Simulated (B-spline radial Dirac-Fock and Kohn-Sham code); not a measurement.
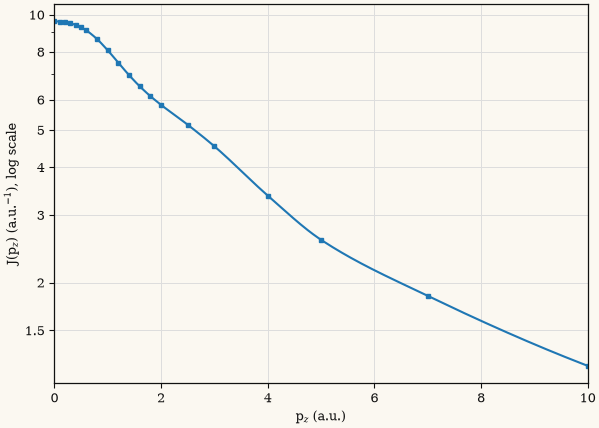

The total Compton profile J(pz). Species: Fm³⁺ ([Rn] 5f10 6d1), which is not the ground configuration. Computed with a radial B-spline solver: the impulse approximation on the Dirac–Fock momentum density (average of configuration).

**What is the half width at half maximum?**

About 2.8 a.u.

**What is the peak value?**

J(0) = 9.61 a.u.⁻¹.

**What is the area under the whole profile, from −∞ to ∞?**

97, the number of electrons.
